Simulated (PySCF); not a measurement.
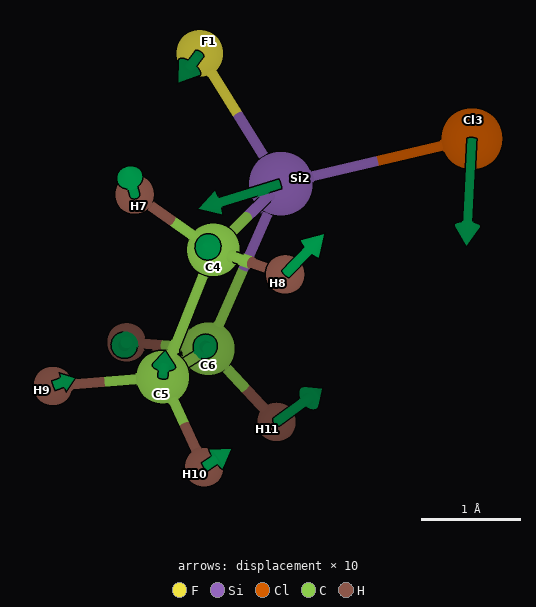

This is a relaxation of C₃H₆ClFSi. The starting structure is drawn; green arrows show the displacements, 10 times their true length. The two geometries are superimposed by the best rigid fit.

The picture is a ball-and-stick view, seen from a free direction.

The start comes from GFN2-xTB. Its atoms were then displaced at random by about 0.01 Å.

These are results of PySCF 2.14.0, density-fitted response routines, PBE0-D3(BJ)/def2-SVP geometry optimisation, gas phase, not measurements. 

**What did the optimiser do to the structure, and how much energy did it gain?**

Over 6 geometry steps the energy falls by 4.21 kcal/mol. The largest move after the best rigid fit is that of the Cl atom, 0.12 Å. Largest moves by element: Cl 0.12 Å, Si 0.09 Å, H 0.08 Å, C 0.05 Å, F 0.04 Å. Near-neighbour distances that change, for instance: Cl–Si 2.004 → 2.061 Å, C–Si 1.908 → 1.865 Å, F–Si 1.648 → 1.623 Å, C–H 1.079 → 1.100 Å. Among the angles between lasting bonds that change: Si–C–C 91.6° → 87.0°, Cl–Si–C 122.8° → 118.2°, Cl–Si–C 122.3° → 118.0°. The run took 62 s on 1 thread of Arm Neoverse V1, with other jobs on the host.
